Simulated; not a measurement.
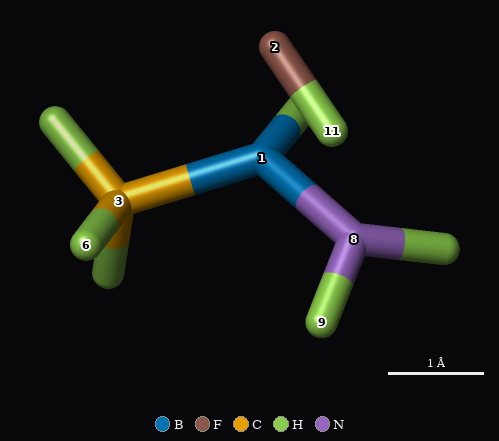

Fig. 1: The input geometry (stick view, seen at a tilt; atoms are numbered from 1 in the order of the input). Bond lengths as drawn: B–C 1.57 Å, B–H 1.21 Å, B–N 1.51 Å, C–H 1.10 Å, F–H 1.08 Å and H–N 1.01 to 1.02 Å.

Run report: CH7BFN, molecular dynamics (part 1 of 3)

- system: CH7BFN
- method: RKS PBE0-D4/def2-SVP

It belongs to a series of runs on one base structure; here: dynamics from the highest image of the converged band. Figures and captions count atoms from 1; the log counts them from 0 in places.

## Input
```yaml
crystal:
  periodic: [false, false, false]
  atoms:
    - { symbol: B, position_ang: [0.047054, 0.499882, -0.096433] }
    - { symbol: F, position_ang: [-0.090872, -0.283198, 1.543796] }
    - { symbol: C, position_ang: [1.388347, -0.022895, -0.728917] }
    - { symbol: H, position_ang: [1.354858, -1.105112, -0.923142] }
    - { symbol: H, position_ang: [1.540249, 0.471274, -1.705239] }
    - { symbol: H, position_ang: [2.274142, 0.186538, -0.107064] }
    - { symbol: H, position_ang: [-1.027697, 0.250673, -0.593034] }
    - { symbol: "N", position_ang: [0.0914, 1.8022, 0.674577] }
    - { symbol: H, position_ang: [0.963773, 2.32339, 0.665621] }
    - { symbol: H, position_ang: [-0.70422, 2.427205, 0.597199] }
    - { symbol: H, position_ang: [-0.015431, 0.788442, 1.609735] }
basis:
  gaussian: { orbitals: def2-SVP }
hamiltonian:
  xc: pbe0
  dispersion: d4
md:
  timestep: 0.5
  n_steps: 200
  ensemble: nve
  temperature: 300.0
  initial_velocities: maxwell_boltzmann
  seed: 11360
```

Command:
```bash
dft run input.yaml --threads 2 --pin off --max-ram 3072MiB --backend cpu --events-out ev --progress --plain --runs-dir out
```

## What the program printed
```
Engine: dft, aarch64-unknown-linux-gnu
Functional definition: PBE0
  parameter a = 0.25
  parameter kappa = 0.804
  parameter beta = 0.06672455060314922
  exchange = (1 - a)*pbe_x(kappa = kappa, mu = beta*pi^2/3) + a*exact_x
  correlation = pbe_c(beta = beta)
1014 factors; integrals over basis functions are off by at most 3.4e-4 eV
mean field evaluation 1: about -6017.1036 eV, gradient 5.7e1 eV
mean field evaluation 2: about -6015.1783 eV, gradient 6.3e1 eV
mean field evaluation 4: about -6024.0904 eV, gradient 2.6e0 eV
mean field evaluation 8: about -6024.1395 eV, gradient 1.4e-1 eV
mean field evaluation 16: about -6024.1395 eV, gradient 2.6e-5 eV
mean field -6024.13951912 eV, -221.3830440192 hartree, gradient 2.6e-5 eV, S^2 0.000000; 0 other end points of the search recorded, 0 dependent functions left out
the calculation of the forces begins
reference -6024.13954308 eV, -221.3830448998 hartree; 17, 17 occupied and 74, 74 virtual orbitals, 1014 factors
md step     0: t =     0.00 fs  T =   300.0 K  F+E_penalty+E_count = -6024.26470406 eV  E_kin = 0.349002 eV  conserved = -6023.91570206 eV  (24 SCF iters)
these checks for a lower state are left out or cut short: starts, cluster_reference, orbital_swaps, neighbouring_geometries, increment
1014 factors; integrals over basis functions are off by at most 3.3e-4 eV
mean field -6024.13075008 eV, -221.3827217629 hartree, gradient 8.1e-6 eV, S^2 0.000000; 0 other end points of the search recorded, 0 dependent functions left out
the calculation of the forces begins
reference -6024.13077406 eV, -221.3827226444 hartree; 17, 17 occupied and 74, 74 virtual orbitals, 1014 factors
md step     1: t =     0.50 fs  T =   292.6 K  F+E_penalty+E_count = -6024.25593827 eV  E_kin = 0.340393 eV  conserved = -6023.91554507 eV  (31 SCF iters, 3 dispersion substeps)
[... from here on the SCF iterations and repeated set-up lines of each step are left out, up to the last step ...]
md step     2: t =     1.00 fs  T =   272.2 K  F+E_penalty+E_count = -6024.23178036 eV  E_kin = 0.316643 eV  conserved = -6023.91513742 eV  (31 SCF iters, 3 dispersion substeps)
md step     3: t =     1.50 fs  T =   244.1 K  F+E_penalty+E_count = -6024.19852874 eV  E_kin = 0.283917 eV  conserved = -6023.91461179 eV  (31 SCF iters, 3 dispersion substeps)
md step     4: t =     2.00 fs  T =   215.0 K  F+E_penalty+E_count = -6024.16430343 eV  E_kin = 0.250150 eV  conserved = -6023.91415365 eV  (31 SCF iters, 3 dispersion substeps)
md step     5: t =     2.50 fs  T =   191.1 K  F+E_penalty+E_count = -6024.13619883 eV  E_kin = 0.222280 eV  conserved = -6023.91391863 eV  (31 SCF iters, 3 dispersion substeps)
md step     6: t =     3.00 fs  T =   175.3 K  F+E_penalty+E_count = -6024.11790667 eV  E_kin = 0.203952 eV  conserved = -6023.91395426 eV  (22 SCF iters, 3 dispersion substeps)
md step     7: t =     3.50 fs  T =   167.4 K  F+E_penalty+E_count = -6024.10896777 eV  E_kin = 0.194784 eV  conserved = -6023.91418337 eV  (31 SCF iters, 3 dispersion substeps)
md step     8: t =     4.00 fs  T =   164.6 K  F+E_penalty+E_count = -6024.10590308 eV  E_kin = 0.191441 eV  conserved = -6023.91446166 eV  (31 SCF iters, 3 dispersion substeps)
md step     9: t =     4.50 fs  T =   163.1 K  F+E_penalty+E_count = -6024.10438447 eV  E_kin = 0.189721 eV  conserved = -6023.91466327 eV  (31 SCF iters, 3 dispersion substeps)
md step    10: t =     5.00 fs  T =   160.3 K  F+E_penalty+E_count = -6024.10118598 eV  E_kin = 0.186453 eV  conserved = -6023.91473280 eV  (31 SCF iters, 3 dispersion substeps)
md step    11: t =     5.50 fs  T =   155.1 K  F+E_penalty+E_count = -6024.09510409 eV  E_kin = 0.180419 eV  conserved = -6023.91468516 eV  (31 SCF iters, 3 dispersion substeps)
md step    12: t =     6.00 fs  T =   148.0 K  F+E_penalty+E_count = -6024.08680236 eV  E_kin = 0.172230 eV  conserved = -6023.91457258 eV  (31 SCF iters, 3 dispersion substeps)
md step    13: t =     6.50 fs  T =   140.6 K  F+E_penalty+E_count = -6024.07804247 eV  E_kin = 0.163593 eV  conserved = -6023.91444949 eV  (31 SCF iters, 3 dispersion substeps)
md step    14: t =     7.00 fs  T =   134.5 K  F+E_penalty+E_count = -6024.07083188 eV  E_kin = 0.156479 eV  conserved = -6023.91435258 eV  (31 SCF iters, 3 dispersion substeps)
md step    15: t =     7.50 fs  T =   131.1 K  F+E_penalty+E_count = -6024.06681667 eV  E_kin = 0.152520 eV  conserved = -6023.91429683 eV  (26 SCF iters, 3 dispersion substeps)
md step    16: t =     8.00 fs  T =   131.3 K  F+E_penalty+E_count = -6024.06699963 eV  E_kin = 0.152716 eV  conserved = -6023.91428323 eV  (31 SCF iters, 3 dispersion substeps)
md step    17: t =     8.50 fs  T =   135.3 K  F+E_penalty+E_count = -6024.07168741 eV  E_kin = 0.157378 eV  conserved = -6023.91430955 eV  (30 SCF iters, 3 dispersion substeps)
md step    18: t =     9.00 fs  T =   142.8 K  F+E_penalty+E_count = -6024.08051348 eV  E_kin = 0.166137 eV  conserved = -6023.91437654 eV  (31 SCF iters, 3 dispersion substeps)
md step    19: t =     9.50 fs  T =   153.0 K  F+E_penalty+E_count = -6024.09244539 eV  E_kin = 0.177961 eV  conserved = -6023.91448480 eV  (31 SCF iters, 3 dispersion substeps)
md step    20: t =    10.00 fs  T =   164.3 K  F+E_penalty+E_count = -6024.10581556 eV  E_kin = 0.191191 eV  conserved = -6023.91462431 eV  (31 SCF iters, 3 dispersion substeps)
md step    21: t =    10.50 fs  T =   175.1 K  F+E_penalty+E_count = -6024.11851338 eV  E_kin = 0.203747 eV  conserved = -6023.91476600 eV  (31 SCF iters, 3 dispersion substeps)
md step    22: t =    11.00 fs  T =   183.6 K  F+E_penalty+E_count = -6024.12843700 eV  E_kin = 0.213569 eV  conserved = -6023.91486790 eV  (31 SCF iters, 3 dispersion substeps)
md step    23: t =    11.50 fs  T =   188.4 K  F+E_penalty+E_count = -6024.13410966 eV  E_kin = 0.219214 eV  conserved = -6023.91489518 eV  (30 SCF iters, 3 dispersion substeps)
md step    24: t =    12.00 fs  T =   189.4 K  F+E_penalty+E_count = -6024.13516350 eV  E_kin = 0.220319 eV  conserved = -6023.91484476 eV  (31 SCF iters, 3 dispersion substeps)
md step    25: t =    12.50 fs  T =   187.0 K  F+E_penalty+E_count = -6024.13235032 eV  E_kin = 0.217596 eV  conserved = -6023.91475410 eV  (30 SCF iters, 3 dispersion substeps)
md step    26: t =    13.00 fs  T =   182.5 K  F+E_penalty+E_count = -6024.12697183 eV  E_kin = 0.212291 eV  conserved = -6023.91468111 eV  (31 SCF iters, 3 dispersion substeps)
md step    27: t =    13.50 fs  T =   176.5 K  F+E_penalty+E_count = -6024.12003414 eV  E_kin = 0.205370 eV  conserved = -6023.91466382 eV  (31 SCF iters, 3 dispersion substeps)
md step    28: t =    14.00 fs  T =   169.4 K  F+E_penalty+E_count = -6024.11170855 eV  E_kin = 0.197017 eV  conserved = -6023.91469131 eV  (31 SCF iters, 3 dispersion substeps)
md step    29: t =    14.50 fs  T =   160.6 K  F+E_penalty+E_count = -6024.10150455 eV  E_kin = 0.186791 eV  conserved = -6023.91471381 eV  (31 SCF iters, 3 dispersion substeps)
md step    30: t =    15.00 fs  T =   149.9 K  F+E_penalty+E_count = -6024.08901129 eV  E_kin = 0.174330 eV  conserved = -6023.91468138 eV  (31 SCF iters, 3 dispersion substeps)
md step    31: t =    15.50 fs  T =   137.6 K  F+E_penalty+E_count = -6024.07464370 eV  E_kin = 0.160065 eV  conserved = -6023.91457839 eV  (31 SCF iters, 3 dispersion substeps)
md step    32: t =    16.00 fs  T =   125.0 K  F+E_penalty+E_count = -6024.05988835 eV  E_kin = 0.145459 eV  conserved = -6023.91442946 eV  (26 SCF iters, 3 dispersion substeps)
md step    33: t =    16.50 fs  T =   114.0 K  F+E_penalty+E_count = -6024.04694697 eV  E_kin = 0.132665 eV  conserved = -6023.91428151 eV  (31 SCF iters, 3 dispersion substeps)
md step    34: t =    17.00 fs  T =   106.5 K  F+E_penalty+E_count = -6024.03803033 eV  E_kin = 0.123850 eV  conserved = -6023.91418049 eV  (24 SCF iters, 3 dispersion substeps)
md step    35: t =    17.50 fs  T =   103.6 K  F+E_penalty+E_count = -6024.03465406 eV  E_kin = 0.120499 eV  conserved = -6023.91415514 eV  (24 SCF iters, 3 dispersion substeps)
md step    36: t =    18.00 fs  T =   105.7 K  F+E_penalty+E_count = -6024.03719248 eV  E_kin = 0.122982 eV  conserved = -6023.91421051 eV  (24 SCF iters, 3 dispersion substeps)
md step    37: t =    18.50 fs  T =   112.1 K  F+E_penalty+E_count = -6024.04479525 eV  E_kin = 0.130465 eV  conserved = -6023.91433055 eV  (24 SCF iters, 3 dispersion substeps)
md step    38: t =    19.00 fs  T =   121.3 K  F+E_penalty+E_count = -6024.05563667 eV  E_kin = 0.141151 eV  conserved = -6023.91448539 eV  (24 SCF iters, 3 dispersion substeps)
md step    39: t =    19.50 fs  T =   131.3 K  F+E_penalty+E_count = -6024.06737685 eV  E_kin = 0.152735 eV  conserved = -6023.91464199 eV  (31 SCF iters, 3 dispersion substeps)
md step    40: t =    20.00 fs  T =   140.0 K  F+E_penalty+E_count = -6024.07767196 eV  E_kin = 0.162900 eV  conserved = -6023.91477239 eV  (31 SCF iters, 3 dispersion substeps)
md step    41: t =    20.50 fs  T =   145.9 K  F+E_penalty+E_count = -6024.08461169 eV  E_kin = 0.169757 eV  conserved = -6023.91485463 eV  (31 SCF iters, 3 dispersion substeps)
md step    42: t =    21.00 fs  T =   148.0 K  F+E_penalty+E_count = -6024.08706397 eV  E_kin = 0.172195 eV  conserved = -6023.91486933 eV  (31 SCF iters, 3 dispersion substeps)
md step    43: t =    21.50 fs  T =   146.3 K  F+E_penalty+E_count = -6024.08496555 eV  E_kin = 0.170164 eV  conserved = -6023.91480204 eV  (31 SCF iters, 3 dispersion substeps)
md step    44: t =    22.00 fs  T =   141.7 K  F+E_penalty+E_count = -6024.07951901 eV  E_kin = 0.164863 eV  conserved = -6023.91465595 eV  (30 SCF iters, 3 dispersion substeps)
md step    45: t =    22.50 fs  T =   136.4 K  F+E_penalty+E_count = -6024.07310437 eV  E_kin = 0.158636 eV  conserved = -6023.91446828 eV  (31 SCF iters, 3 dispersion substeps)
md step    46: t =    23.00 fs  T =   132.7 K  F+E_penalty+E_count = -6024.06868026 eV  E_kin = 0.154370 eV  conserved = -6023.91431009 eV  (31 SCF iters, 3 dispersion substeps)
md step    47: t =    23.50 fs  T =   132.7 K  F+E_penalty+E_count = -6024.06869141 eV  E_kin = 0.154432 eV  conserved = -6023.91425905 eV  (31 SCF iters, 3 dispersion substeps)
md step    48: t =    24.00 fs  T =   137.1 K  F+E_penalty+E_count = -6024.07389736 eV  E_kin = 0.159542 eV  conserved = -6023.91435545 eV  (31 SCF iters, 3 dispersion substeps)
md step    49: t =    24.50 fs  T =   144.6 K  F+E_penalty+E_count = -6024.08276993 eV  E_kin = 0.168197 eV  conserved = -6023.91457313 eV  (30 SCF iters, 3 dispersion substeps)
md step    50: t =    25.00 fs  T =   152.2 K  F+E_penalty+E_count = -6024.09188864 eV  E_kin = 0.177060 eV  conserved = -6023.91482874 eV  (26 SCF iters, 3 dispersion substeps)
md step    51: t =    25.50 fs  T =   156.6 K  F+E_penalty+E_count = -6024.09719362 eV  E_kin = 0.182167 eV  conserved = -6023.91502635 eV  (31 SCF iters, 3 dispersion substeps)
md step    52: t =    26.00 fs  T =   155.0 K  F+E_penalty+E_count = -6024.09546236 eV  E_kin = 0.180362 eV  conserved = -6023.91510009 eV  (31 SCF iters, 3 dispersion substeps)
md step    53: t =    26.50 fs  T =   146.4 K  F+E_penalty+E_count = -6024.08536486 eV  E_kin = 0.170334 eV  conserved = -6023.91503120 eV  (31 SCF iters, 3 dispersion substeps)
md step    54: t =    27.00 fs  T =   131.5 K  F+E_penalty+E_count = -6024.06781847 eV  E_kin = 0.152981 eV  conserved = -6023.91483786 eV  (31 SCF iters, 3 dispersion substeps)
md step    55: t =    27.50 fs  T =   112.8 K  F+E_penalty+E_count = -6024.04575295 eV  E_kin = 0.131195 eV  conserved = -6023.91455836 eV  (31 SCF iters, 3 dispersion substeps)
md step    56: t =    28.00 fs  T =    93.9 K  F+E_penalty+E_count = -6024.02352311 eV  E_kin = 0.109281 eV  conserved = -6023.91424172 eV  (31 SCF iters, 3 dispersion substeps)
md step    57: t =    28.50 fs  T =    79.2 K  F+E_penalty+E_count = -6024.00611366 eV  E_kin = 0.092166 eV  conserved = -6023.91394745 eV  (23 SCF iters, 3 dispersion substeps)
md step    58: t =    29.00 fs  T =    72.6 K  F+E_penalty+E_count = -6023.99816242 eV  E_kin = 0.084418 eV  conserved = -6023.91374454 eV  (24 SCF iters, 3 dispersion substeps)
md step    59: t =    29.50 fs  T =    76.6 K  F+E_penalty+E_count = -6024.00284740 eV  E_kin = 0.089148 eV  conserved = -6023.91369902 eV  (23 SCF iters, 3 dispersion substeps)
md step    60: t =    30.00 fs  T =    92.0 K  F+E_penalty+E_count = -6024.02085009 eV  E_kin = 0.107001 eV  conserved = -6023.91384948 eV  (23 SCF iters, 3 dispersion substeps)
md step    61: t =    30.50 fs  T =   116.6 K  F+E_penalty+E_count = -6024.04977584 eV  E_kin = 0.135594 eV  conserved = -6023.91418230 eV  (23 SCF iters, 3 dispersion substeps)
md step    62: t =    31.00 fs  T =   145.9 K  F+E_penalty+E_count = -6024.08440033 eV  E_kin = 0.169776 eV  conserved = -6023.91462383 eV  (31 SCF iters, 3 dispersion substeps)
md step    63: t =    31.50 fs  T =   174.3 K  F+E_penalty+E_count = -6024.11785083 eV  E_kin = 0.202794 eV  conserved = -6023.91505678 eV  (31 SCF iters, 3 dispersion substeps)
md step    64: t =    32.00 fs  T =   196.1 K  F+E_penalty+E_count = -6024.14345912 eV  E_kin = 0.228105 eV  conserved = -6023.91535456 eV  (31 SCF iters, 3 dispersion substeps)
md step    65: t =    32.50 fs  T =   207.4 K  F+E_penalty+E_count = -6024.15674357 eV  E_kin = 0.241323 eV  conserved = -6023.91542042 eV  (31 SCF iters, 3 dispersion substeps)
md step    66: t =    33.00 fs  T =   207.7 K  F+E_penalty+E_count = -6024.15689408 eV  E_kin = 0.241671 eV  conserved = -6023.91522288 eV  (30 SCF iters, 3 dispersion substeps)
md step    67: t =    33.50 fs  T =   199.8 K  F+E_penalty+E_count = -6024.14720978 eV  E_kin = 0.232392 eV  conserved = -6023.91481771 eV  (31 SCF iters, 3 dispersion substeps)
md step    68: t =    34.00 fs  T =   189.0 K  F+E_penalty+E_count = -6024.13416601 eV  E_kin = 0.219822 eV  conserved = -6023.91434421 eV  (31 SCF iters, 3 dispersion substeps)
md step    69: t =    34.50 fs  T =   181.6 K  F+E_penalty+E_count = -6024.12521174 eV  E_kin = 0.211230 eV  conserved = -6023.91398216 eV  (25 SCF iters, 3 dispersion substeps)
md step    70: t =    35.00 fs  T =   182.3 K  F+E_penalty+E_count = -6024.12599098 eV  E_kin = 0.212114 eV  conserved = -6023.91387653 eV  (23 SCF iters, 3 dispersion substeps)
md step    71: t =    35.50 fs  T =   192.6 K  F+E_penalty+E_count = -6024.13813206 eV  E_kin = 0.224063 eV  conserved = -6023.91406872 eV  (31 SCF iters, 3 dispersion substeps)
md step    72: t =    36.00 fs  T =   209.9 K  F+E_penalty+E_count = -6024.15862998 eV  E_kin = 0.244153 eV  conserved = -6023.91447701 eV  (31 SCF iters, 3 dispersion substeps)
md step    73: t =    36.50 fs  T =   228.8 K  F+E_penalty+E_count = -6024.18110748 eV  E_kin = 0.266170 eV  conserved = -6023.91493758 eV  (31 SCF iters, 3 dispersion substeps)
md step    74: t =    37.00 fs  T =   243.3 K  F+E_penalty+E_count = -6024.19834020 eV  E_kin = 0.283062 eV  conserved = -6023.91527805 eV  (31 SCF iters, 3 dispersion substeps)
md step    75: t =    37.50 fs  T =   248.9 K  F+E_penalty+E_count = -6024.20493430 eV  E_kin = 0.289551 eV  conserved = -6023.91538330 eV  (31 SCF iters, 3 dispersion substeps)
md step    76: t =    38.00 fs  T =   244.0 K  F+E_penalty+E_count = -6024.19913671 eV  E_kin = 0.283907 eV  conserved = -6023.91522991 eV  (31 SCF iters, 3 dispersion substeps)
md step    77: t =    38.50 fs  T =   230.7 K  F+E_penalty+E_count = -6024.18322726 eV  E_kin = 0.268343 eV  conserved = -6023.91488422 eV  (31 SCF iters, 3 dispersion substeps)
md step    78: t =    39.00 fs  T =   213.2 K  F+E_penalty+E_count = -6024.16250721 eV  E_kin = 0.248036 eV  conserved = -6023.91447113 eV  (30 SCF iters, 3 dispersion substeps)
md step    79: t =    39.50 fs  T =   197.1 K  F+E_penalty+E_count = -6024.14336775 eV  E_kin = 0.229243 eV  conserved = -6023.91412510 eV  (30 SCF iters, 3 dispersion substeps)
md step    80: t =    40.00 fs  T =   186.7 K  F+E_penalty+E_count = -6024.13119626 eV  E_kin = 0.217254 eV  conserved = -6023.91394256 eV  (31 SCF iters, 3 dispersion substeps)
md step    81: t =    40.50 fs  T =   184.7 K  F+E_penalty+E_count = -6024.12886892 eV  E_kin = 0.214918 eV  conserved = -6023.91395131 eV  (23 SCF iters, 3 dispersion substeps)
md step    82: t =    41.00 fs  T =   191.0 K  F+E_penalty+E_count = -6024.13629652 eV  E_kin = 0.222185 eV  conserved = -6023.91411109 eV  (31 SCF iters, 3 dispersion substeps)
md step    83: t =    41.50 fs  T =   203.5 K  F+E_penalty+E_count = -6024.15102804 eV  E_kin = 0.236688 eV  conserved = -6023.91434041 eV  (31 SCF iters, 3 dispersion substeps)
md step    84: t =    42.00 fs  T =   219.2 K  F+E_penalty+E_count = -6024.16950860 eV  E_kin = 0.254955 eV  conserved = -6023.91455385 eV  (31 SCF iters, 3 dispersion substeps)
md step    85: t =    42.50 fs  T =   235.3 K  F+E_penalty+E_count = -6024.18841865 eV  E_kin = 0.273728 eV  conserved = -6023.91469088 eV  (30 SCF iters, 3 dispersion substeps)
md step    86: t =    43.00 fs  T =   250.1 K  F+E_penalty+E_count = -6024.20563704 eV  E_kin = 0.290909 eV  conserved = -6023.91472761 eV  (26 SCF iters, 3 dispersion substeps)
md step    87: t =    43.50 fs  T =   263.0 K  F+E_penalty+E_count = -6024.22062402 eV  E_kin = 0.305947 eV  conserved = -6023.91467661 eV  (30 SCF iters, 3 dispersion substeps)
md step    88: t =    44.00 fs  T =   274.8 K  F+E_penalty+E_count = -6024.23421673 eV  E_kin = 0.319635 eV  conserved = -6023.91458185 eV  (31 SCF iters, 3 dispersion substeps)
md step    89: t =    44.50 fs  T =   286.6 K  F+E_penalty+E_count = -6024.24792367 eV  E_kin = 0.333415 eV  conserved = -6023.91450877 eV  (30 SCF iters, 3 dispersion substeps)
md step    90: t =    45.00 fs  T =   299.5 K  F+E_penalty+E_count = -6024.26290378 eV  E_kin = 0.348384 eV  conserved = -6023.91451987 eV  (30 SCF iters, 3 dispersion substeps)
md step    91: t =    45.50 fs  T =   313.2 K  F+E_penalty+E_count = -6024.27902088 eV  E_kin = 0.364383 eV  conserved = -6023.91463817 eV  (30 SCF iters, 3 dispersion substeps)
md step    92: t =    46.00 fs  T =   326.4 K  F+E_penalty+E_count = -6024.29451920 eV  E_kin = 0.379698 eV  conserved = -6023.91482161 eV  (30 SCF iters, 3 dispersion substeps)
md step    93: t =    46.50 fs  T =   336.7 K  F+E_penalty+E_count = -6024.30667380 eV  E_kin = 0.391696 eV  conserved = -6023.91497797 eV  (30 SCF iters, 3 dispersion substeps)
md step    94: t =    47.00 fs  T =   342.2 K  F+E_penalty+E_count = -6024.31317111 eV  E_kin = 0.398150 eV  conserved = -6023.91502064 eV  (30 SCF iters, 3 dispersion substeps)
md step    95: t =    47.50 fs  T =   342.5 K  F+E_penalty+E_count = -6024.31340063 eV  E_kin = 0.398476 eV  conserved = -6023.91492464 eV  (29 SCF iters, 3 dispersion substeps)
md step    96: t =    48.00 fs  T =   338.8 K  F+E_penalty+E_count = -6024.30884028 eV  E_kin = 0.394101 eV  conserved = -6023.91473898 eV  (30 SCF iters, 3 dispersion substeps)
md step    97: t =    48.50 fs  T =   333.3 K  F+E_penalty+E_count = -6024.30234305 eV  E_kin = 0.387793 eV  conserved = -6023.91454996 eV  (30 SCF iters, 3 dispersion substeps)
md step    98: t =    49.00 fs  T =   328.7 K  F+E_penalty+E_count = -6024.29684510 eV  E_kin = 0.382416 eV  conserved = -6023.91442951 eV  (30 SCF iters, 3 dispersion substeps)
md step    99: t =    49.50 fs  T =   326.5 K  F+E_penalty+E_count = -6024.29425163 eV  E_kin = 0.379846 eV  conserved = -6023.91440612 eV  (29 SCF iters, 3 dispersion substeps)
md step   100: t =    50.00 fs  T =   327.1 K  F+E_penalty+E_count = -6024.29495643 eV  E_kin = 0.380490 eV  conserved = -6023.91446665 eV  (30 SCF iters, 3 dispersion substeps)
md step   101: t =    50.50 fs  T =   329.6 K  F+E_penalty+E_count = -6024.29800948 eV  E_kin = 0.383437 eV  conserved = -6023.91457224 eV  (30 SCF iters, 3 dispersion substeps)
```

Time and hardware: the PBE0-D4/def2-SVP dynamics run behind this (11 atoms in its input) took 6.4 min of wall time on 2 threads of Arm Neoverse V1, with a peak memory of 0.17 GiB. The host was shared, and the program was a development build.
